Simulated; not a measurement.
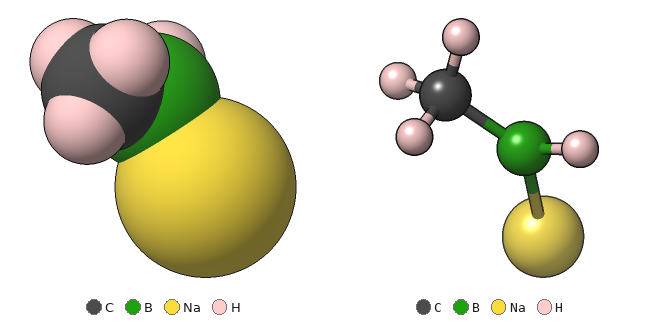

Both panels show the same species.

Computed geometry: PBE0-D4/def2-TZVP optimisation. No frequency run is at hand to confirm it as a minimum.

Describe the molecule.

It has 7 atoms: 1 carbon, 4 hydrogen, 1 boron and 1 sodium (CH₄BNa). Its SMILES string is `C[BH][Na]`. Among its groups: B–H bond. The point group is C1. Coordination: 1 C tetrahedral; 1 B trigonal planar.

Run time: the PBE0-D4/def2-TZVP relaxation behind this (7 atoms in its input) needed 26 s of wall time on 2 threads of Arm Neoverse V2. The host was shared, and the program was a development build.
